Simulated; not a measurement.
This input was run:

```
crystal:
  lattice:
    - [7.329836443, 0.0, -0.0025292489]
    - [0.0, 4.2007793713, 0.0]
    - [-2.426712115, 0.0, 7.0800342098]
  atoms:
    - { symbol: Sn, position: [0.503389533, 0.0, 0.0059511006] }
    - { symbol: Sn, position: [0.0045719885, 0.0, 0.5105016848] }
    - { symbol: Sn, position: [0.5081818266, 0.5, 0.5231153711] }
    - { symbol: Ge, position: [0.0058400899, 0.5, 0.0341092863] }
    - { symbol: Se, position: [0.758947551, 0.5, 0.2274616064] }
    - { symbol: Se, position: [0.2239360932, 0.0, 0.220656533] }
    - { symbol: Se, position: [0.74615284, 0.0, 0.7412841156] }
    - { symbol: Se, position: [0.2489800778, 0.5, 0.7369203024] }
basis:
  ecutwfc: 500
kpoints:
  mp_grid: { grid: [6, 10, 6] }
  band_path:
    path:
      - [0.0, 0.0, 0.0]
      - [0.0, 0.5, 0.0]
      - [0.0, 0.5, 0.5]
      - [0.0, 0.0, 0.5]
      - [0.0, 0.0, 0.0]
      - [-0.5, 0.0, 0.5]
      - [-0.5, 0.5, 0.5]
      - [0.0, 0.5, 0.0]
      - [-0.5, 0.5, 0.0]
      - [-0.5, 0.0, 0.0]
      - [0.0, 0.0, 0.0]
    npoints: 14
hamiltonian:
  xc: r2scan
scf:
  occupations: { method: gaussian, width: 0.1 }
  n_extra_bands: 20
output:
  forces: true
  stress: true
  eigenvalues: true
  populations: true
  dos: { projected: true, de: 0.02, nscf_kmesh: { grid: [8, 12, 8] } }
  bader: true
  write_density: true
  write_potential: true
  elf: true
  volumetric_format: npy
```

Launched with:
```bash
dft run input.yaml --threads 1 --pin off --max-ram 2560MiB --backend cpu --events-out ev --progress --plain --runs-dir out
```

What will the band structure and density of states look like? The path is Γ–Z–D–B–Γ–A–E–Z–C2–Y2–Γ.

A semiconductor. The gap along this path is 0.09 eV, from the valence-band top at Γ to the conduction-band bottom at E; the smallest direct gap, at E, is only slightly larger at 0.13 eV. It is not wide against the smearing used. The top valence level at Γ is a single band, not degenerate (spin aside). The top valence band spans 2.2 eV and the lowest conduction band 2.6 eV. The direct gaps are 0.13 eV at E, 4.89 eV at D and 1.82 eV at A.

The structure is an invented one, so it need not be a known or stable phase.

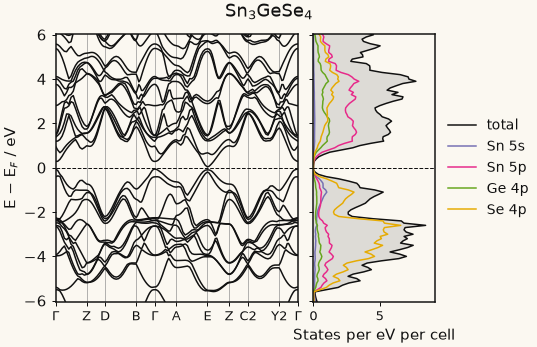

Band structure and density of states. Energies are counted from the Fermi level. The path runs straight from each named point to the next. The partial curves are projected on Löwdin-orthogonalised atomic shells.

Run time: the r2SCAN single point behind this (8 atoms in its input) took 11 min (wall time) on one thread of Intel Xeon 6975P-C (Granite Rapids), with a peak memory of 2.2 GiB. The host was shared, and the program was a development build.
